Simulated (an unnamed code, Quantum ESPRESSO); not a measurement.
# Work function of V(100), 5 layers, one monolayer of Sn on bridge sites, part 5 of 6

Wanted: work functions and the surface dipole of V(100), 5 layers, one monolayer of Sn on bridge sites at several levels, with their cost.

Quantum ESPRESSO 7.5; plane-wave DFT, PBE, GBRV ultrasoft pseudopotentials; geometry and cross-check by the unnamed code with PAW datasets.

So far. Step 8 (Ground state: open boundaries by the effective …): More iterations help only where the error still falls; otherwise the mixing, the start or the set-up has to change. Step 9 (Self-consistent run: vdW-DF-cx, GBRV ultrasoft): The vacuum levels are read from the outermost 0.7 Å of the cell on either side.

### Step 10. SCF with pw.x: revPBE, GBRV ultrasoft

Level of this step: plane-wave DFT, revPBE, GBRV ultrasoft pseudopotentials made under PBE (Quantum ESPRESSO 7.5). input_dft overrides the functional of the files.

Input file gbrv-revpbe.in:

```
&control
  prefix = 'gbrv-revpbe'
  outdir = './out'
  pseudo_dir = './pseudo'
  calculation = 'scf'
  tprnfor = .true.
/
&system
  ibrav = 0
  nat = 6
  ntyp = 2
  ecutwfc = 40
  ecutrho = 200
  input_dft = 'revpbe'
  occupations = 'smearing'
  smearing = 'mv'
  degauss = 0.02
  assume_isolated = 'esm'
  esm_bc = 'bc1'
/
&electrons
  conv_thr = 1e-07
  mixing_beta = 0.4
  electron_maxstep = 120
  mixing_mode = 'local-TF'
/
ATOMIC_SPECIES
  V   50.9415  v_pbe_v1.4.uspp.F.UPF
  Sn  118.7100  sn_pbe_v1.4.uspp.F.UPF
CELL_PARAMETERS angstrom
  3.02000000000000 0.00000000000000 0.00000000000000
  0.00000000000000 3.02000000000000 0.00000000000000
  0.00000000000000 0.00000000000000 25.04000000000000
ATOMIC_POSITIONS crystal
  V   0.000000000000 0.000000000000 -0.167485857749
  V   0.500000000000 0.500000000000 -0.107182343449
  V   0.000000000000 0.000000000000 -0.046878829049
  V   0.500000000000 0.500000000000 0.013183636974
  V   0.000000000000 0.000000000000 0.066157308379
  Sn  0.500000000000 0.000000000000 0.167485857749
K_POINTS automatic
  8 8 1 0 0 0
```

The run is started by

```
> OMP_NUM_THREADS=1 mpirun -n 4 pw.x -nk 4 -in gbrv-revpbe.in > gbrv-revpbe.out
```

What it wrote:

```text
[banner, memory and clock lines left out]
Program PWSCF v.7.5 starts
[citation notice left out]

[...]
Message from routine setup:
[...]
bravais-lattice index     =            0
     lattice parameter (alat)  =       5.7070  a.u.
     unit-cell volume          =    1541.1496 (a.u.)^3
     number of atoms/cell      =            6
     number of atomic types    =            2
     number of electrons       =        79.00
     number of Kohn-Sham states=           48
     kinetic-energy cutoff     =      40.0000  Ry
     charge density cutoff     =     200.0000  Ry
     scf convergence threshold =      1.0E-07
     mixing beta               =       0.4000
     number of iterations used =            8  local-TF  mixing
     Exchange-correlation= REVPBE
                           (   1   4   4   4   0   0   0)

     Effective Screening Medium Method
     Boundary Conditions: Vacuum-Slab-Vacuum
     total charge in unit cell        =   0.0000
     grid points for fit at edges     =        4

[...]
PseudoPot. # 1 for V  read from file:
     ./pseudo/v_pbe_v1.4.uspp.F.UPF
     Pseudo is Ultrasoft + core correction, Zval = 13.0
     Generated by new atomic code, or converted to UPF format
     Using radial grid of  853 points,  6 beta functions with:
                l(1) =   0
                l(2) =   0
                l(3) =   1
                l(4) =   1
                l(5) =   2
                l(6) =   2
     Q(r) pseudized with  8 coefficients,  rinner =    1.100   1.100   1.100
                                                       1.100   1.100

     PseudoPot. # 2 for Sn read from file:
     ./pseudo/sn_pbe_v1.4.uspp.F.UPF
     Pseudo is Ultrasoft + core correction, Zval = 14.0
     Generated by new atomic code, or converted to UPF format
     Using radial grid of  891 points,  6 beta functions with:
                l(1) =   0
                l(2) =   0
                l(3) =   1
                l(4) =   1
                l(5) =   2
                l(6) =   2
     Q(r) pseudized with  8 coefficients,  rinner =    1.350   1.350   1.350
                                                       1.350   1.350

     atomic species   valence    mass     pseudopotential
     V                13.00    50.94150     V ( 1.00)
     Sn               14.00   118.71000     Sn( 1.00)

      4 Sym. Ops. (no inversion) found

[...]
number of k points=    25  Marzari-Vanderbilt smearing, width (Ry)=  0.0200
[...]
Dense  grid:    73577 G-vectors     FFT dimensions: (  25,  25, 216)

     Smooth grid:    52827 G-vectors     FFT dimensions: (  24,  24, 192)

     Check: negative core charge=   -0.000003

     Initial potential from superposition of free atoms

     starting charge      77.9938, renormalised to      79.0000

     negative rho (up, down):  6.648E-03 0.000E+00
     Starting wfcs are   59 randomized atomic wfcs

     Self-consistent Calculation

     iteration #  1     ecut=    40.00 Ry     beta= 0.40
     Davidson diagonalization with overlap
     c_bands:  3 eigenvalues not converged
     c_bands:  2 eigenvalues not converged
     c_bands:  5 eigenvalues not converged
     ethr =  1.00E-02,  avg # of iterations = 40.1

     negative rho (up, down):  2.277E+00 0.000E+00

     total energy              =     115.58293326 Ry
     estimated scf accuracy    <    4509.86763957 Ry

     iteration #  2     ecut=    40.00 Ry     beta= 0.40
[...]
c_bands:  1 eigenvalues not converged
[...]
negative rho (up, down):  7.767E-01 0.000E+00

[...]
total energy              =    -590.51182526 Ry
     estimated scf accuracy    <   17291.15604145 Ry

     iteration #  3     ecut=    40.00 Ry     beta= 0.40
[...]
c_bands:  4 eigenvalues not converged
     c_bands:  5 eigenvalues not converged
     c_bands:  5 eigenvalues not converged
     c_bands:  4 eigenvalues not converged
[...]
negative rho (up, down):  8.287E-01 0.000E+00

[...]
total energy              =    -854.48594516 Ry
     estimated scf accuracy    <     492.71322439 Ry

     iteration #  4     ecut=    40.00 Ry     beta= 0.40
[...]
c_bands:  2 eigenvalues not converged
     c_bands:  4 eigenvalues not converged
     c_bands:  3 eigenvalues not converged
     c_bands:  4 eigenvalues not converged
     c_bands:  5 eigenvalues not converged
     c_bands:  4 eigenvalues not converged
[...]
negative rho (up, down):  6.716E-01 0.000E+00

[...]
total energy              =    -905.44100560 Ry
     estimated scf accuracy    <     451.08912423 Ry

     iteration #  5     ecut=    40.00 Ry     beta= 0.40
[...]
negative rho (up, down):  8.424E-01 0.000E+00

[...]
total energy              =    -908.77541746 Ry
     estimated scf accuracy    <     494.38339464 Ry

     iteration #  6     ecut=    40.00 Ry     beta= 0.40
[...]
negative rho (up, down):  9.279E-01 0.000E+00

[...]
total energy              =    -895.02818219 Ry
     estimated scf accuracy    <     573.35832190 Ry

[...]
iteration # 90     ecut=    40.00 Ry     beta= 0.40
[...]
negative rho (up, down):  8.023E-03 0.000E+00

[...]
total energy              =    -884.66193912 Ry
     estimated scf accuracy    <       0.00001162 Ry

     iteration # 91     ecut=    40.00 Ry     beta= 0.40
[...]
negative rho (up, down):  8.022E-03 0.000E+00

[...]
total energy              =    -884.66194128 Ry
     estimated scf accuracy    <       0.00000016 Ry

     iteration # 92     ecut=    40.00 Ry     beta= 0.40
[...]
negative rho (up, down):  8.022E-03 0.000E+00

[...]
total energy              =    -884.66194658 Ry
     estimated scf accuracy    <       0.00000024 Ry

     iteration # 93     ecut=    40.00 Ry     beta= 0.40
[...]
negative rho (up, down):  8.035E-03 0.000E+00

[...]
End of self-consistent calculation

          k = 0.0000 0.0000 0.0000 (  6563 PWs)   bands (ev):

   -68.3067 -68.0333 -67.8887 -67.7456 -67.5449 -42.2018 -42.0831 -42.0805
   -41.9250 -41.8962 -41.8637 -41.8265 -41.6952 -41.6893 -41.5964 -41.4486
   -41.4455 -41.3302 -41.2057 -41.2049 -25.5476 -25.3330 -25.1598 -25.1458
   -25.1161 -13.7139 -10.1371  -8.8360  -7.4581  -6.8977  -6.7707  -6.5520
    -6.1510  -5.4753  -4.7777  -4.0170  -3.7883  -3.7881  -3.7171  -3.6184
    -3.6050  -3.3659  -3.3432  -3.2602  -3.1935  -2.4020  -2.3841  -2.3746

          k = 0.0000 0.1250 0.0000 (  6559 PWs)   bands (ev):

   -68.3030 -68.0261 -67.8817 -67.7483 -67.5501 -42.2072 -42.1109 -42.0750
   -41.9648 -41.9182 -41.8463 -41.7987 -41.7512 -41.6814 -41.5485 -41.4764
   -41.4535 -41.3069 -41.2228 -41.2203 -25.5113 -25.3139 -25.1660 -25.1581
   -25.1327 -13.4570  -9.8426  -8.5806  -7.2834  -6.7609  -6.5995  -6.4625
    -5.9983  -5.3366  -4.8348  -4.1331  -4.1248  -4.0107  -3.8786  -3.6654
    -3.5794  -3.5265  -3.4337  -2.8656  -2.8238  -2.6966  -2.4717  -1.9772

[...]
the Fermi energy is    -4.0237 ev

!    total energy              =    -884.66193485 Ry
     estimated scf accuracy    <       0.00000009 Ry
     smearing contrib. (-TS)   =       0.00037300 Ry
     internal energy E=F+TS    =    -884.66230785 Ry

     The total energy is F=E-TS. E is the sum of the following terms:
     one-electron contribution =   14465.68092111 Ry
     hartree contribution      =   -7249.11241260 Ry
     xc contribution           =    -141.22062380 Ry
     ewald contribution        =   -7960.01019256 Ry

     convergence has been achieved in  93 iterations

     negative rho (up, down):  8.035E-03 0.000E+00

     Forces acting on atoms (cartesian axes, Ry/au):

     atom    1 type  1   force =     0.00000000    0.00000000    0.04345456
     atom    2 type  1   force =     0.00000000    0.00000000   -0.04022653
     atom    3 type  1   force =     0.00000000    0.00000000   -0.00921337
     atom    4 type  1   force =     0.00000000    0.00000000    0.00154615
     atom    5 type  1   force =     0.00000000    0.00000000    0.00007070
     atom    6 type  2   force =     0.00000000    0.00000000    0.00434448

     Total force =     0.060105     Total SCF correction =     0.001923

[...]
```

Read from the output:

```
free energy                                                    : -12036.4388 eV
Fermi energy                                                   : -4.024 eV
vacuum line at the lower end of the cell, over the Fermi level : 3.690 eV
vacuum line at the upper end of the cell, over the Fermi level : 4.358 eV
```

The potential energy, planar mean oscillates, so the rows of the table below give means over windows of 1.51 Å about each position, cut where the curve ends. Its maxima inside the range that stand out by 2 % of the span (Å: eV): -3.5: -6.08, -2.0: -6.09, -0.5: -6.17, 0.9: -9.13, 2.9: 0.725. Its minima: -4.2: -14.4, -2.7: -14.1, -1.2: -14.2, 0.3: -14.3, 1.6: -14.6, 4.2: -17.0.

Electrostatic potential energy of an electron; zero at the Fermi level. Potential energy, planar mean against z; means over each step:

```csv
z (Å),"potential energy, planar mean (eV)"
-11.76,3.69
-10.25,3.69
-8.74,3.69
-7.23,3.61
-5.72,1.90
-4.21,-9.73
-2.71,-10.1
-1.20,-10.2
0.31,-10.7
1.82,-9.42
3.33,-5.28
4.85,-7.18
6.35,3.92
7.86,4.35
9.37,4.36
10.88,4.36
12.39,4.36
```

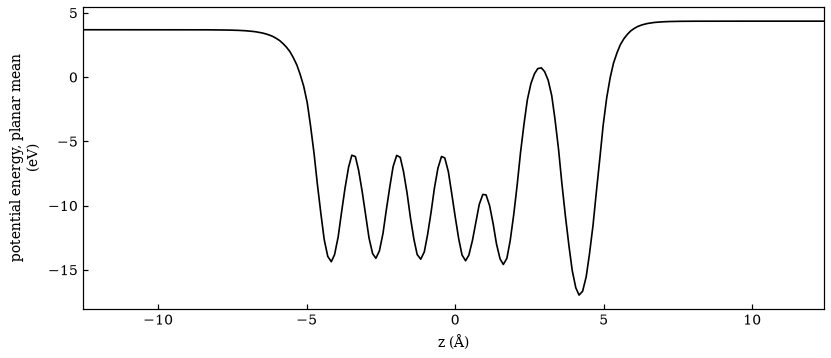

Potential energy, planar mean against z.

### Step 11. Self-consistent run: PBEsol, PseudoDojo norm-conserving

Level of this step: plane-wave DFT, PBEsol, PseudoDojo norm-conserving pseudopotentials (Quantum ESPRESSO 7.5).

dojo-pbesol.in, as its differences from the input of step 10:

```diff
@@ -1,3 +1,3 @@
 &control
-  prefix = 'gbrv-revpbe'
+  prefix = 'dojo-pbesol'
   outdir = './out'
@@ -11,5 +11,4 @@
   ntyp = 2
-  ecutwfc = 40
-  ecutrho = 200
-  input_dft = 'revpbe'
+  ecutwfc = 76
+  ecutrho = 304
   occupations = 'smearing'
@@ -27,4 +26,4 @@
 ATOMIC_SPECIES
-  V   50.9415  v_pbe_v1.4.uspp.F.UPF
-  Sn  118.7100  sn_pbe_v1.4.uspp.F.UPF
+  V   50.9415  V.dojo-sr-pbesol-0.4.1-standard.upf
+  Sn  118.7100  Sn.dojo-sr-pbesol-0.4.1-standard.upf
 CELL_PARAMETERS angstrom
```

The run is started by

```
> OMP_NUM_THREADS=1 mpirun -n 4 pw.x -nk 4 -in dojo-pbesol.in > dojo-pbesol.out
```

What it wrote:

```text
[banner, memory and clock lines left out]
Program PWSCF v.7.5 starts
[citation notice left out]

[...]
Message from routine setup:
[...]
bravais-lattice index     =            0
     lattice parameter (alat)  =       5.7070  a.u.
     unit-cell volume          =    1541.1496 (a.u.)^3
     number of atoms/cell      =            6
     number of atomic types    =            2
     number of electrons       =        79.00
     number of Kohn-Sham states=           48
     kinetic-energy cutoff     =      76.0000  Ry
     charge density cutoff     =     304.0000  Ry
     scf convergence threshold =      1.0E-07
     mixing beta               =       0.4000
     number of iterations used =            8  local-TF  mixing
     Exchange-correlation= PBESOL
                           (   1   4  10   8   0   0   0)

     Effective Screening Medium Method
     Boundary Conditions: Vacuum-Slab-Vacuum
     total charge in unit cell        =   0.0000
     grid points for fit at edges     =        4

[...]
PseudoPot. # 1 for V  read from file:
     ./pseudo/V.dojo-sr-pbesol-0.4.1-standard.upf
     Pseudo is Norm-conserving + core correction, Zval = 13.0
     Generated using ONCVPSP code by D. R. Hamann
     Using radial grid of 1536 points,  6 beta functions with:
                l(1) =   0
                l(2) =   0
                l(3) =   1
                l(4) =   1
                l(5) =   2
                l(6) =   2

     PseudoPot. # 2 for Sn read from file:
     ./pseudo/Sn.dojo-sr-pbesol-0.4.1-standard.upf
     Pseudo is Norm-conserving + core correction, Zval = 14.0
     Generated using ONCVPSP code by D. R. Hamann
     Using radial grid of 1628 points,  6 beta functions with:
                l(1) =   0
                l(2) =   0
                l(3) =   1
                l(4) =   1
                l(5) =   2
                l(6) =   2

     atomic species   valence    mass     pseudopotential
     V                13.00    50.94150     V ( 1.00)
     Sn               14.00   118.71000     Sn( 1.00)

      4 Sym. Ops. (no inversion) found

[...]
number of k points=    25  Marzari-Vanderbilt smearing, width (Ry)=  0.0200
[...]
Dense  grid:   137999 G-vectors     FFT dimensions: (  32,  32, 270)

     Initial potential from superposition of free atoms

     starting charge      78.9938, renormalised to      79.0000

     negative rho (up, down):  5.245E-05 0.000E+00
     Starting wfcs are   59 randomized atomic wfcs

     Self-consistent Calculation

     iteration #  1     ecut=    76.00 Ry     beta= 0.40
     Davidson diagonalization with overlap
     ethr =  1.00E-02,  avg # of iterations =  1.3

     total energy              =    -893.18751160 Ry
     estimated scf accuracy    <      13.63911357 Ry

     iteration #  2     ecut=    76.00 Ry     beta= 0.40
[...]
total energy              =    -893.56937134 Ry
     estimated scf accuracy    <       3.54335047 Ry

     iteration #  3     ecut=    76.00 Ry     beta= 0.40
[...]
total energy              =    -893.41185574 Ry
     estimated scf accuracy    <       2.60254863 Ry

     iteration #  4     ecut=    76.00 Ry     beta= 0.40
[...]
total energy              =    -894.00881754 Ry
     estimated scf accuracy    <       1.47441192 Ry

     iteration #  5     ecut=    76.00 Ry     beta= 0.40
[...]
total energy              =    -894.36191183 Ry
     estimated scf accuracy    <       1.17866832 Ry

     iteration #  6     ecut=    76.00 Ry     beta= 0.40
[...]
negative rho (up, down):  4.237E-04 0.000E+00

[...]
total energy              =    -893.89236682 Ry
     estimated scf accuracy    <       0.99605134 Ry

[...]
iteration # 52     ecut=    76.00 Ry     beta= 0.40
[...]
total energy              =    -894.28012186 Ry
     estimated scf accuracy    <       0.00000038 Ry

     iteration # 53     ecut=    76.00 Ry     beta= 0.40
[...]
total energy              =    -894.28010954 Ry
     estimated scf accuracy    <       0.00000017 Ry

     iteration # 54     ecut=    76.00 Ry     beta= 0.40
[...]
c_bands:  3 eigenvalues not converged
[...]
total energy              =    -894.28011305 Ry
     estimated scf accuracy    <       0.00000018 Ry

     iteration # 55     ecut=    76.00 Ry     beta= 0.40
[...]
c_bands:  2 eigenvalues not converged
[...]
End of self-consistent calculation

          k = 0.0000 0.0000 0.0000 ( 17171 PWs)   bands (ev):

   -68.2395 -67.9578 -67.8117 -67.6653 -67.4649 -42.2470 -42.1300 -42.1276
   -41.9653 -41.9379 -41.9086 -41.8707 -41.7367 -41.7308 -41.6357 -41.4862
   -41.4832 -41.3644 -41.2421 -41.2410 -25.6525 -25.4350 -25.2608 -25.2421
   -25.2136 -13.9408 -10.3632  -9.0554  -7.6680  -7.1283  -6.9976  -6.7637
    -6.3754  -5.6778  -4.9919  -4.2251  -3.9874  -3.9870  -3.9134  -3.8180
    -3.8044  -3.5641  -3.5437  -3.4522  -3.4066  -2.5861  -2.5690  -2.5563

          k = 0.0000 0.1250 0.0000 ( 17170 PWs)   bands (ev):

   -68.2357 -67.9504 -67.8045 -67.6681 -67.4703 -42.2526 -42.1587 -42.1217
   -42.0082 -41.9591 -41.8906 -41.8418 -41.7934 -41.7229 -41.5871 -41.5142
   -41.4913 -41.3408 -41.2597 -41.2567 -25.6162 -25.4151 -25.2626 -25.2591
   -25.2305 -13.6842 -10.0679  -8.8000  -7.4944  -6.9896  -6.8251  -6.6773
    -6.2187  -5.5388  -5.0466  -4.3350  -4.3318  -4.2122  -4.0819  -3.8632
    -3.7774  -3.7310  -3.6393  -3.0558  -3.0131  -2.8985  -2.6589  -2.1794

[...]
the Fermi energy is    -4.2257 ev

!    total energy              =    -894.28009433 Ry
     estimated scf accuracy    <       0.00000007 Ry
     smearing contrib. (-TS)   =       0.00033804 Ry
     internal energy E=F+TS    =    -894.28043237 Ry

     The total energy is F=E-TS. E is the sum of the following terms:
     one-electron contribution =   14479.02686488 Ry
     hartree contribution      =   -7256.62795479 Ry
     xc contribution           =    -156.66914990 Ry
     ewald contribution        =   -7960.01019256 Ry

     convergence has been achieved in  55 iterations

     Forces acting on atoms (cartesian axes, Ry/au):

     atom    1 type  1   force =     0.00000000    0.00000000    0.06328512
     atom    2 type  1   force =     0.00000000    0.00000000   -0.03902002
     atom    3 type  1   force =     0.00000000    0.00000000   -0.00845592
     atom    4 type  1   force =     0.00000000    0.00000000    0.00169707
     atom    5 type  1   force =     0.00000000    0.00000000   -0.01068440
     atom    6 type  2   force =     0.00000000    0.00000000   -0.00669341

     Total force =     0.075901     Total SCF correction =     0.001948

[...]
```

Numbers from this step:

| Property | Result |
| --- | --- |
| free energy | -12167.3005 eV |
| Fermi energy | -4.226 eV |
| vacuum line at the lower end of the cell, over the Fermi level | 3.894 eV |
| vacuum line at the upper end of the cell, over the Fermi level | 4.557 eV |

The potential energy, planar mean oscillates, so the rows of the table below give means over windows of 1.49 Å about each position, cut where the curve ends. Its maxima inside the range that stand out by 2 % of the span (Å: eV): -3.4: -5.49, -1.9: -5.53, -0.5: -5.65, 1.0: -8.34, 2.9: 0.986. Its minima: -4.2: -20.3, -2.7: -20.0, -1.2: -20.0, 0.4: -20.1, 1.7: -20.4, 4.2: -17.0.

Electrostatic potential energy of an electron; zero at the Fermi level. Table of potential energy, planar mean by z; means over each step:

```csv
z (Å),"potential energy, planar mean (eV)"
-11.78,3.89
-10.29,3.89
-8.79,3.89
-7.30,3.83
-5.81,2.42
-4.32,-11.5
-2.83,-12.1
-1.34,-12.2
0.15,-12.5
1.64,-12.5
3.13,-2.81
4.62,-9.52
6.11,3.77
7.60,4.54
9.09,4.56
10.58,4.56
12.07,4.56
```

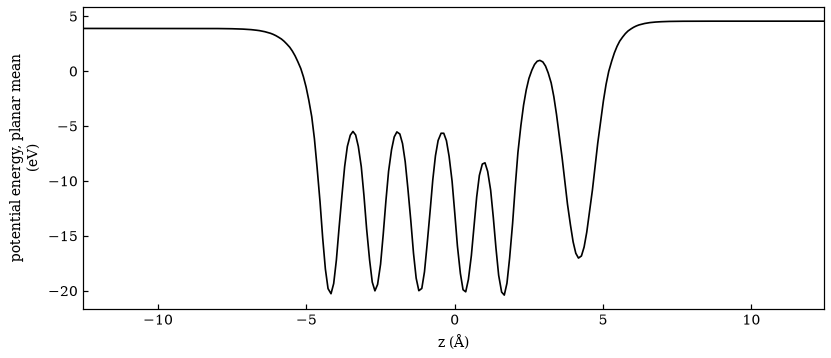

Potential energy, planar mean against z.

(Continued in part 6 of 6.)

[Logs are printed without paths, hosts, clocks, repeated set-up lines and the standing remarks that a program may print on its own settings, such as how far it seeks lower states.]

[Hosts, paths, dates, database ids (printed as entryN), source tags and the programs' standing remarks are cut or masked in the printed files.]

[Maps of the electrostatic potential energy from the unnamed code leave out the sawtooth potential of an applied field or a dipole correction, so their vacuum need not be flat; planar profiles and work functions include it.]
